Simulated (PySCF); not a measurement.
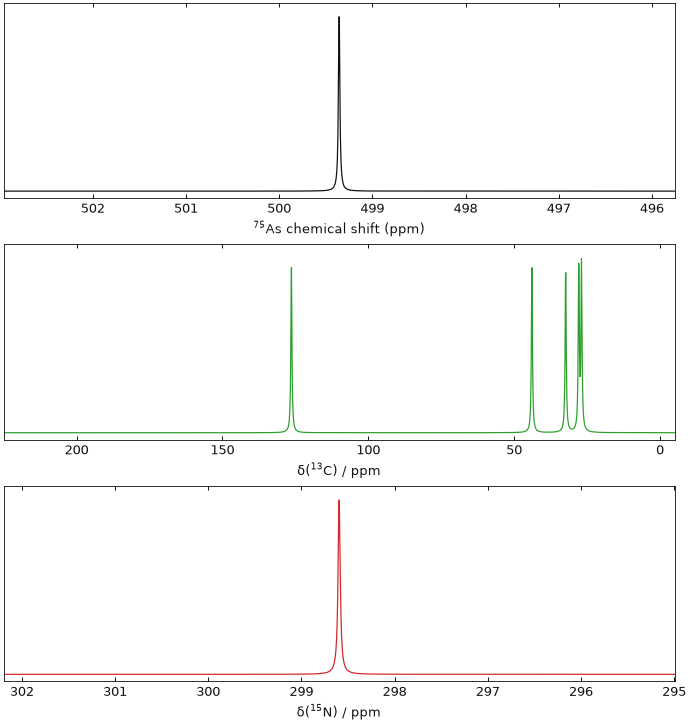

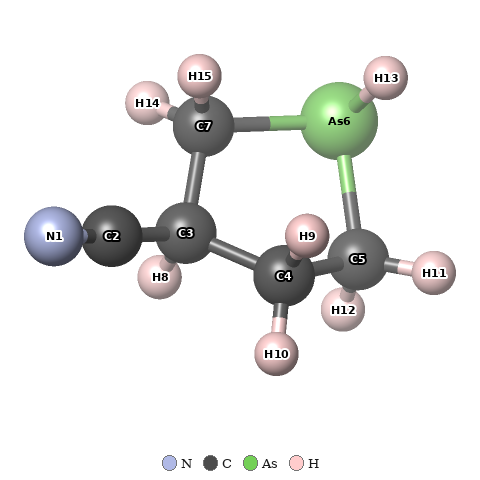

Spectrum and numbered structure of C₅H₈AsN, SMILES N#C[C@@H]1CC[AsH]C1. GIAO shifts, PBE0/pcSseg-1 with PySCF 2.14.0, at a GFN2-xTB geometry (no frequency check), against AsH₃ for ⁷⁵As, TMS for ¹³C and NH₃ for ¹⁵N computed at the same level (⁷⁵As: the usual scale starts at AsF₆⁻ instead; ¹⁵N: a single molecule, while the usual scales start at liquid NH₃ or nitromethane; multiply bonded nitrogen can come out tens of ppm too deshielded). Gas phase, fully decoupled, line heights follow the number of nuclei, widths are arbitrary (no quadrupolar broadening); values of one conformer, averaged over methyl-type rotors and exact or near symmetry; other conformers aren't averaged in.

Where does the ⁷⁵As line lie?

At 499.4 ppm (As6).

Assign the ¹³C signals to the numbered atoms.

| δ (ppm) | nuclei | atoms |
| --- | --- | --- |
| 126.4 | 1 | C2 |
| 43.9 | 1 | C4 |
| 32.3 | 1 | C3 |
| 27.8 | 1 | C5 |
| 26.9 | 1 | C7 |

The order of signals that lie close, as those under 2 ppm apart, is within the error of the method.

Where does the ¹⁵N line lie?

At 298.6 ppm (N1).

Known limits of this run: the tight-binding geometry is rougher than a DFT one and adds to the error; relativity, spin-orbit coupling included, is left out, which matters for As nuclei and their neighbours.

The PBE0/pcSseg-1 NMR shielding run behind this (15 atoms in its input) needed 21 s of wall time on one thread of Arm Neoverse V2, with a peak memory of 0.82 GiB. The host was shared with other jobs.
